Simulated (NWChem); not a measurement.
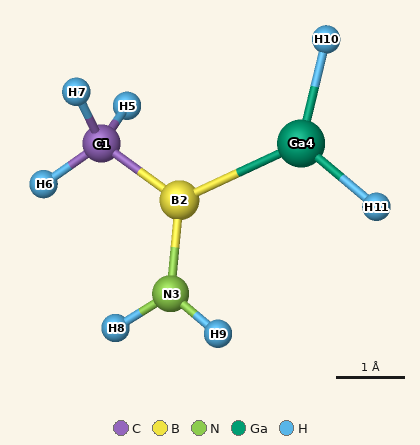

Fig. 1: The structure as given in the input (ball-and-stick view, seen at a tilt; atoms are numbered from 1 in the order of the input). Sticks mark near contacts. Bond lengths as drawn: B–C 1.57 Å, B–Ga 2.12 Å, B–N 1.39 Å, C–H 1.10 Å, Ga–H 1.58 to 1.59 Å and H–N 1.01 Å.

# Energy and gradient calculation of CH7BGaN (part 1 of 2)

- system: CH7BGaN
- method: PBE0/def2-SVP, RKS (NWChem 7.3.0)

The geometry comes from this level: PBE0-D4/def2-TZVP.

Input:
```
start struct
memory stack 880 mb heap 220 mb global 1100 mb

geometry units angstroms noautosym nocenter noautoz
 C       -0.483100       1.456400       0.267100
 B       -0.083400      -0.060400       0.166600
 N       -0.462800      -0.946900       1.172100
 Ga       1.028200      -0.891100      -1.433900
 H       -1.066900       1.762200      -0.608200
 H       -1.061800       1.708500       1.163000
 H        0.408900       2.092400       0.252200
 H       -0.994100      -0.662400       1.982700
 H       -0.238800      -1.927900       1.166400
 H        1.582500      -0.087400      -2.677800
 H        1.371200      -2.443300      -1.450300
end

basis spherical bse
 * library def2-SVP
end

dft
 xc pbe0
 grid fine
 convergence energy 1e-08
 maxiter 100
 mulliken
 noprint "final vectors analysis"
end

task dft gradient
```

Machine: 1 thread of AMD EPYC (Zen 5), 16 GiB of memory available, shared host.

Launched with:
```bash
nwchem struct.nw > struct.out
```

Output:
```
Northwest Computational Chemistry Package (NWChem) 7.3.0
             --------------------------------------------------------

           Job information
           ---------------

    nwchem branch   = 7.3.0
    use scalapack   = T
    input           = struct.nw
    prefix          = struct.
    data base       = ./struct.db
    status          = startup
    nproc           =        1

           Memory information
           ------------------

    heap     =     28835834 doubles =      220.0 Mbytes
    stack    =    115343359 doubles =      880.0 Mbytes
    global   =    144179200 doubles =     1100.0 Mbytes (distinct from heap & stack)
    total    =    288358393 doubles =     2200.0 Mbytes
    verify   = yes
    hardfail = no

           Directory information
           ---------------------

  0 permanent = .
  0 scratch   = .

                                NWChem Input Module
                                -------------------

 Scaling coordinates for geometry "geometry" by  1.889725989
 (inverse scale =  0.529177249)

                             Geometry "geometry" -> ""
                             -------------------------

 Output coordinates in angstroms (scale by  1.889725989 to convert to a.u.)

  No.       Tag          Charge          X              Y              Z
 ---- ---------------- ---------- -------------- -------------- --------------
    1 C                    6.0000    -0.48310000     1.45640000     0.26710000
    2 B                    5.0000    -0.08340000    -0.06040000     0.16660000
    3 N                    7.0000    -0.46280000    -0.94690000     1.17210000
    4 Ga                  31.0000     1.02820000    -0.89110000    -1.43390000
    5 H                    1.0000    -1.06690000     1.76220000    -0.60820000
    6 H                    1.0000    -1.06180000     1.70850000     1.16300000
    7 H                    1.0000     0.40890000     2.09240000     0.25220000
    8 H                    1.0000    -0.99410000    -0.66240000     1.98270000
    9 H                    1.0000    -0.23880000    -1.92790000     1.16640000
   10 H                    1.0000     1.58250000    -0.08740000    -2.67780000
   11 H                    1.0000     1.37120000    -2.44330000    -1.45030000

      Atomic Mass
      -----------

      C                 12.000000
      B                 11.009310
      N                 14.003070
      Ga                68.925700
      H                  1.007825

 Effective nuclear repulsion energy (a.u.)     218.8502266580

            Nuclear Dipole moment (a.u.)
            ----------------------------
        X                 Y               Z
 ---------------- ---------------- ----------------
    47.8478620308   -47.9497182616   -64.2178023795

            XYZ format geometry
            -------------------
    11
 geometry
 C                    -0.48310000     1.45640000     0.26710000
 B                    -0.08340000    -0.06040000     0.16660000
 N                    -0.46280000    -0.94690000     1.17210000
 Ga                    1.02820000    -0.89110000    -1.43390000
 H                    -1.06690000     1.76220000    -0.60820000
 H                    -1.06180000     1.70850000     1.16300000
 H                     0.40890000     2.09240000     0.25220000
 H                    -0.99410000    -0.66240000     1.98270000
 H                    -0.23880000    -1.92790000     1.16640000
 H                     1.58250000    -0.08740000    -2.67780000
 H                     1.37120000    -2.44330000    -1.45030000

 ==============================================================================
                                internuclear distances
 ------------------------------------------------------------------------------
       center one      |      center two      | atomic units |  angstroms
 ------------------------------------------------------------------------------
    2 B                |   1 C                |     2.97026  |     1.57180
    3 N                |   2 B                |     2.63266  |     1.39315
    4 Ga               |   2 B                |     4.00306  |     2.11833
    5 H                |   1 C                |     2.07051  |     1.09567
    6 H                |   1 C                |     2.07103  |     1.09594
    7 H                |   1 C                |     2.07042  |     1.09562
    8 H                |   3 N                |     1.90880  |     1.01010
    9 H                |   3 N                |     1.90157  |     1.00627
   10 H                |   4 Ga               |     2.98820  |     1.58129
   11 H                |   4 Ga               |     3.00415  |     1.58973
 ------------------------------------------------------------------------------
                         number of included internuclear distances:         10
 ==============================================================================

 ==============================================================================
                                 internuclear angles
 ------------------------------------------------------------------------------
        center 1       |       center 2       |       center 3       |  degrees
 ------------------------------------------------------------------------------
    2 B                |   1 C                |   5 H                |   110.72
    2 B                |   1 C                |   6 H                |   114.11
    2 B                |   1 C                |   7 H                |   110.63
    5 H                |   1 C                |   6 H                |   107.91
    5 H                |   1 C                |   7 H                |   105.12
    6 H                |   1 C                |   7 H                |   107.91
    1 C                |   2 B                |   3 N                |   119.91
    1 C                |   2 B                |   4 Ga               |   124.07
    3 N                |   2 B                |   4 Ga               |   116.02
    2 B                |   3 N                |   8 H                |   122.90
    2 B                |   3 N                |   9 H                |   123.75
    8 H                |   3 N                |   9 H                |   113.34
    2 B                |   4 Ga               |  10 H                |   125.38
    2 B                |   4 Ga               |  11 H                |   120.26
   10 H                |   4 Ga               |  11 H                |   114.36
 ------------------------------------------------------------------------------
                            number of included internuclear angles:         15
 ==============================================================================

 Summary of "ao basis" -> "" (spherical)
 ------------------------------------------------------------------------------
       Tag                 Description            Shells   Functions and Types
 ---------------- ------------------------------  ------  ---------------------
 *                          def2-SVP                  on all atoms

                                 NWChem DFT Module
                                 -----------------

                      Basis "ao basis" -> "ao basis" (spherical)
                      -----
  [basis functions not shown]

 Summary of "ao basis" -> "ao basis" (spherical)
 ------------------------------------------------------------------------------
       Tag                 Description            Shells   Functions and Types
 ---------------- ------------------------------  ------  ---------------------
 C                          def2-SVP                 6       14   3s2p1d
 B                          def2-SVP                 6       14   3s2p1d
 N                          def2-SVP                 6       14   3s2p1d
 Ga                         def2-SVP                12       32   5s4p3d
 H                          def2-SVP                 3        5   2s1p

 Summary of "ao basis" -> "ao basis" (spherical)
 ------------------------------------------------------------------------------
       Tag                 Description            Shells   Functions and Types
 ---------------- ------------------------------  ------  ---------------------
 C                          def2-SVP                 6       14   3s2p1d
 B                          def2-SVP                 6       14   3s2p1d
 N                          def2-SVP                 6       14   3s2p1d
 Ga                         def2-SVP                12       32   5s4p3d
 H                          def2-SVP                 3        5   2s1p

  Caching 1-el integrals
  itol2e modified to match energy
  convergence criterion.
  tol_rho modified to match energy
  convergence criterion.

            General Information
            -------------------
          SCF calculation type: DFT
          Wavefunction type:  closed shell.
          No. of atoms     :    11
          No. of electrons :    56
           Alpha electrons :    28
            Beta electrons :    28
          Charge           :     0
          Spin multiplicity:     1
          Use of symmetry is: off; symmetry adaption is: off
          Maximum number of iterations: 100
          AO basis - number of functions:   109
                     number of shells:    51
          Convergence on energy requested:  1.00D-08
          Convergence on density requested:  1.00D-05
          Convergence on gradient requested:  5.00D-04

              XC Information
              --------------
                         PBE0 Method XC Functional
                     Hartree-Fock (Exact) Exchange  0.250
          PerdewBurkeErnzerhof Exchange Functional  0.750
            Perdew 1991 LDA Correlation Functional  1.000 local
           PerdewBurkeErnz. Correlation Functional  1.000 non-local
```

The NWChem run behind this (11 atoms in its input) needed 26 s of wall time on one thread of AMD EPYC 9R45 (Zen 5). The machine was shared with other jobs.
